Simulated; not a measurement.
# The vacancy V_Si in SiO2 (P4_2/mnm) at charge −1, part 2 of 2

Wanted: the geometry of V_Si at charge −1 in SiO2 (P4_2/mnm), and the states that it brings. We take a cell of 96 host atoms with 1 Si taken out.

Plane-wave PAW DFT, r2SCAN; relaxation and single points of a defect supercell at fixed charge in a uniform background.

So far: Starting point; Relaxation, r2SCAN.

## 3. Single point on the relaxed structure

Level of this step: plane-wave PAW DFT, r2SCAN; single point of a charged defect supercell on the structure relaxed with r2SCAN; PAW set soft_1.

The relaxed structure is kept and the sampling changed to a 2×2×2 shifted mesh. This run also reports how far each state near the gap is spread, and the spin density at the nuclei.

The sampling is now a 2×2×2 shifted mesh.

File qm1_M1.point/input.yaml:

```yaml
crystal:
  checkpoint: "../qm1_M1.relax.run"
  host: checkpoint
total_charge: -1
basis:
  ecutwfc: 500
  xc_grid: 2
hamiltonian:
  xc: r2scan
  pseudopotentials: { kind: paw, paw: { folder: soft_1 } }
kpoints:
  mp_grid: { grid: [2, 2, 2], shift: [0.5, 0.5, 0.5] }
magnetization:
  spin_polarized: true
  initial_magnetization: 1
  spin_locking: { lock_magnetization: hard }
scf:
  occupations: { method: fermi_dirac, width: 0.01 }
  max_iter: 80
output:
  forces: true
  eigenvalues: true
  charged_corrections:
    epsilon: [3.41, 3.41, 3.58]
    static_epsilon: [11.6, 11.6, 9.01]
    defect_position: [0.5, 0.5, 0.5]
  eigenstates: { localisation: true }
  populations: true
  efg: {}
checkpoint:
  read: "../qm1_M1.relax.run"
  write: "../qm1_M1.point.run"
  compress: false
  write_wavefunctions: false
  write_every: 100000
```

Command:

```sh
$ dft run input.yaml --threads 4 --pin off --max-ram 15073MiB --backend cpu --events-out ev --progress --plain --runs-dir out
```

Numbers of over 12 decimals in the logs are rounded to 6 here.

Output:

```text
[...]
crystal.checkpoint: the structure is that of <dir>, a `relax` run, at its step 17: its result, under r2scan at a charge of -1 e; 95 atoms read, 0 with a starting moment; crystal.structure_sha256 for this input is
[...]
Crystal: 95 atoms, lattice volume = 747.688 Å³
Basis set: ecut = 500 eV, 18959 PW (Γ), exchange–correlation on 150×150×180 points (8 copies of the dense FFT grid, shifted against one another)
Bands: 350, of which v1, the nominal top of the filled ones, is band 255 counted from 1 (254 counted from 0)
Symmetry: 1 space group operations
[...]
k-points: 4 of 8 (time reversal used)
[...]
Stability of the state it starts from, as read at its close in the collinear treatment: not read, because the mixer in use, unlike msr1, does not test its closes by its own steps (another_mixer); its run was given moments
Starting moments: Σ|m| = 1 μB on 95 of 95 sites; this step starts from the density that it was given
[...]
SCF iter  18: F=-56285.403779 eV  HF=-56285.403779 eV  |F-HF|=1.10e-8  |Δ(HF+E_count)|=   1.30e-8  Δρ=1.61e-6 (↑1.61e-6 ↓1.57e-6)  dr2=4.12e-8  dr2_τ=6.55e-10  dr2_m=1.12e-9  M=1.000 μB ∫|m|=2.607 μB  ethr=1.96e-11  ⟨swp⟩=18.1  Hψ=16548  notcnv=0
SCF 1 converged in 18 iterations: F = -56285.403779 eV  dr2 = 4.12e-8
[...]
this state was not tested for a lower state beside it, because the mixer in use, unlike msr1, does not test its closes by its own steps (another_mixer; see scf.mixing.algorithm and scf.lower_state_search)
SCF converged after 18 iterations
Magnetization: 1.0000 μB (255.0000 up, 254.0000 down)
Absolute magnetization: 2.6127 μB (∫|ρ↑−ρ↓|, with the PAW one-centre terms)
[...]
Per-site moments (μB) at R_I (Å): [(-0.00016478, 0.721842), (-2.4644871027939286e-5, 0.723677), (5.621922124104413e-5, 0.724252), [... 92 left out ...]
Free energy (F): -56285.403779 eV
[...]
Internal energy: -56285.403553 eV  (E = F + TS)
E sigma→0 (E₀):  -56285.403666 eV
Entropy (-TS):   -0.000226 eV (-0.002 meV/atom)
Fermi energy:    9.507390 (↑ 9.503676, ↓ 9.554889) eV
[...]
--- Forces (eV/Å), atoms counted from 1 ---
  atom   1  Si     0.00428476     0.02873184    -0.00881932
  atom   2  Si    -0.00999507    -0.03584078     0.01227822
  [... 11 atoms left out ...]
  atom  14  Si    -0.00649341     0.10078581    -0.35959253
  [... 7 atoms left out ...]
  atom  22  O     -0.08668225     0.00304799     0.18902069
  [... 1 atom left out ...]
  atom  24  O     -0.01479602    -0.04899839     0.11241863
  [... 19 atoms left out ...]
  atom  44  O     -0.07997616     0.03747513     0.01432589
  [... 9 atoms left out ...]
  atom  54  O      0.04175538     0.00424434    -0.04128058
  [... 19 atoms left out ...]
  atom  74  Si    -0.09232975     0.06795040     0.21914788
  [... 4 atoms left out ...]
  atom  79  O      0.04297727     0.04839578    -0.09603955
  [... 1 atom left out ...]
  atom  81  O     -0.09168205    -0.07527532    -0.07112952
  [... 1 atom left out ...]
  atom  83  O      0.00717813    -0.06949270    -0.07420618
  [... 4 atoms left out ...]
  atom  88  O     -0.05190849    -0.14194615    -0.01672569
  [... 7 atoms left out ...]
  max |Σ_I F_I| component: 1.78e-3 eV/Å
--- PAW observables at the nuclei: V_zz in 10²¹ V/m², potentials from the cell's mean, atoms counted from 1 ---
  [... 26 lines on atoms farther from the defect left out ...]
  atom  14  Si V_zz =    +3.000272   η = 0.6362   by run symmetry: allowed
            electrostatic potential = -1359.947312 V   contact ρ = 12843.155420 e/Å³   contact ρ_s (e/Å³): all electrons +0.007963, valence +0.007447
  [... 14 lines on atoms farther from the defect left out ...]
  atom  22  O  V_zz =   -10.543624   η = 0.1710   by run symmetry: allowed
[...]
atom  24  O  V_zz =    -9.650526   η = 0.3790   by run symmetry: allowed
[...]
atom  44  O  V_zz =   -10.499618   η = 0.1884   by run symmetry: allowed
[...]
atom  54  O  V_zz =   -10.487568   η = 0.2191   by run symmetry: allowed
[...]
atom  74  Si V_zz =    +2.919516   η = 0.7033   by run symmetry: allowed
[...]
atom  79  O  V_zz =    +5.435162   η = 0.8605   by run symmetry: allowed
[...]
atom  81  O  V_zz =   -14.276591   η = 0.5254   by run symmetry: allowed
[...]
atom  83  O  V_zz =    +7.515655   η = 0.0789   by run symmetry: allowed
[...]
atom  88  O  V_zz =    +5.486681   η = 0.3783   by run symmetry: allowed
[...]
F Makov-Payne    = n/a  (the rows are of the electrons' constant alone; dft place-levels tells what screens the charge)
[...]
--- Band table (eV; the first three rows and the last of 8) ---
[...]
[... further k-points left out ...]
--- Löwdin populations: 95 sites ---
  site symbol       q [e]    m [muB]
     0     Si      2.3544    -0.0006
     1     Si      2.3511    -0.0002
  [... 11 atoms left out ...]
    13     Si      2.3391     0.0016
  [... 7 atoms left out ...]
    21      O      6.6280    -0.3154
  [... 1 atom left out ...]
    23      O      6.6449     0.2739
  [... 19 atoms left out ...]
    43      O      6.7200     0.0001
  [... 9 atoms left out ...]
    53      O      6.7184     0.0234
  [... 19 atoms left out ...]
    73     Si      2.3382    -0.0198
  [... 4 atoms left out ...]
    78      O      6.6807    -0.1577
  [... 1 atom left out ...]
    80      O      6.5333     0.5165
  [... 1 atom left out ...]
    82      O      6.6695     0.2599
  [... 4 atoms left out ...]
    87      O      6.6897     0.1917
  [... 7 atoms left out ...]
  spilling = 0.011960 (of n_electrons = 509.000000)
```

Wall time 6.4 min (4 threads of Arm Neoverse V2, shared host); peak memory 6.7 GiB; 24 min of CPU time.

In the SCF lines HF is the Harris–Foulkes energy and dr2 the Hartree energy of the density residual, in eV; the loop may stop once dr2 is under the threshold and the program's other checks hold. Hψ counts applications of the Hamiltonian.

Under r2SCAN at a 2×2×2 shifted mesh the largest force component on this structure is 0.36 eV/Å, so it isn't at rest in these settings.

States next to the filling edge at the first k-point, on the run's own zero (eigenstates.tsv). The participation number counts the atoms that a state is spread over, of 95; bands count from 0.

| spin | band | energy (eV) | occupation | participation | largest share on | share |
| --- | --- | --- | --- | --- | --- | --- |
| down | 248 | 8.979 | 1.00 | 20.2 | O79 | 0.13 |
| down | 249 | 9.038 | 1.00 | 20.8 | O88 | 0.15 |
| down | 250 | 9.158 | 1.00 | 14.7 | O83 | 0.19 |
| down | 251 | 9.275 | 1.00 | 9.0 | O83 | 0.28 |
| down | 252 | 9.379 | 1.00 | 12.5 | O24 | 0.19 |
| down | 253 | 9.451 | 1.00 | 15.7 | O24 | 0.17 |
| down | 254 | 9.702 | 0.00 | 9.5 | O81 | 0.23 |
| down | 255 | 9.920 | 0.00 | 12.5 | O81 | 0.20 |
| down | 256 | 16.664 | 0.00 | 85.5 | Si51 | 0.02 |
| down | 257 | 17.855 | 0.00 | 68.3 | Si62 | 0.03 |
| down | 258 | 18.104 | 0.00 | 60.7 | Si51 | 0.04 |
| up | 249 | 8.921 | 1.00 | 33.5 | O88 | 0.10 |
| up | 250 | 8.982 | 1.00 | 18.4 | O24 | 0.12 |
| up | 251 | 9.072 | 1.00 | 16.4 | O22 | 0.17 |
| up | 252 | 9.142 | 1.00 | 18.4 | O79 | 0.14 |
| up | 253 | 9.316 | 1.00 | 8.9 | O22 | 0.27 |
| up | 254 | 9.431 | 1.00 | 23.1 | O22 | 0.15 |
| up | 255 | 9.809 | 0.00 | 12.5 | O22 | 0.21 |
| up | 256 | 16.654 | 0.00 | 85.6 | Si51 | 0.02 |
| up | 257 | 17.854 | 0.00 | 68.3 | Si62 | 0.03 |
| up | 258 | 18.100 | 0.00 | 60.7 | Si51 | 0.05 |
| up | 259 | 18.166 | 0.00 | 65.2 | Si49 | 0.04 |

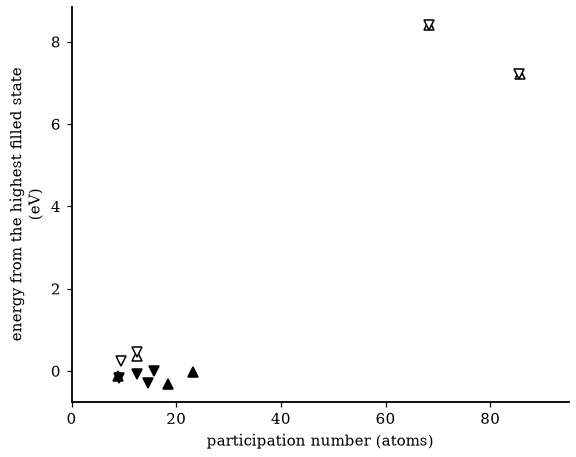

States next to the filling edge at the first k-point: energy against spread. Filled marks are occupied, open marks empty; triangles up and down are the spins.

Under r2SCAN at the first k-point of a 2×2×2 shifted mesh, the highest filled state is spin down, spread over 16 of 95 atoms, and the lowest empty one, 0.25 eV above it, is spin down, spread over 9 of 95 atoms.

Löwdin populations of the atoms near the centre, and their excess over far atoms of the same element, which can also hold differences between inequivalent host sites (the log counts sites from 0):

| atom | distance from the centre (Å) | electrons | excess |
| --- | --- | --- | --- |
| O88 | 1.88 | 6.690 | -0.046 |
| O24 | 1.89 | 6.645 | -0.091 |
| O79 | 1.89 | 6.681 | -0.055 |
| O83 | 1.89 | 6.669 | -0.066 |
| O22 | 1.89 | 6.628 | -0.107 |
| O81 | 1.92 | 6.533 | -0.202 |
| Si14 | 2.57 | 2.339 | -0.009 |
| Si74 | 2.60 | 2.338 | -0.010 |

The largest moments in the atoms' spheres: O81 0.40, O22 -0.24, O24 0.21, O83 0.20, O88 0.15, O79 -0.12 μB.

## 4. Outcome

* charge: −1
* total moment: 1.00 μB, locked in the input
* energy over the lowest state of this charge, uncorrected: 0.04 eV
* energy gained in the first finished relaxation of this state as set up: 4.81 eV, from the randomly displaced start
* largest displacement from the ideal sites: 0.17 Å
* atoms nearest to the centre: O 1.88, O 1.89, O 1.89, O 1.89, O 1.89, O 1.92 Å
* highest filled state at the first k-point: spin down, spread over 16 of 95 atoms
* lowest empty state at the first k-point: 0.25 eV above it, spin down, spread over 9 of 95 atoms
* largest moment in an atom's sphere: 0.40 μB on O81

**Reading.** With three holes on this vacancy, spin 3/2 (3 μB) is the likely ground state, so this state at a lower moment may be an excited one. At charge −1 the cell relaxes by 4.81 eV from its start (a figure that depends in part on that start) in its first finished relaxation; after the last one (r2SCAN) atoms stand up to 0.17 Å from the ideal sites; at the first k-point the highest filled state is spread over 16 of 95 atoms and the lowest empty one lies 0.25 eV above it. Another run of this charge, with another spin or start, lies 0.04 eV lower under r2SCAN at a 2×2×2 shifted mesh, a margin that sampling or further relaxation can turn. The energy fell by 4.806 eV from the randomly displaced start; against the sites as typed, O81 ends farthest off, by 0.17 Å. Limits: r2SCAN makes the gap too small and tends to spread out bound carriers; force components of up to 0.36 eV/Å remain in a run at the final settings.

[Logs are printed without paths, hosts, clocks, repeated set-up lines and the standing remarks that a program may print on its own settings, such as how far it seeks lower states.]

[Hosts, paths, dates, database ids (printed as entryN), source tags and the programs' standing remarks are cut or masked in the printed files.]

[A defect's name tells the site on which it was built; relaxed atoms can leave that site.]

[For some hosts the program warned that the k-mesh of the response run may be too coarse for force constants and the static dielectric constant; such warnings are not shown here.]
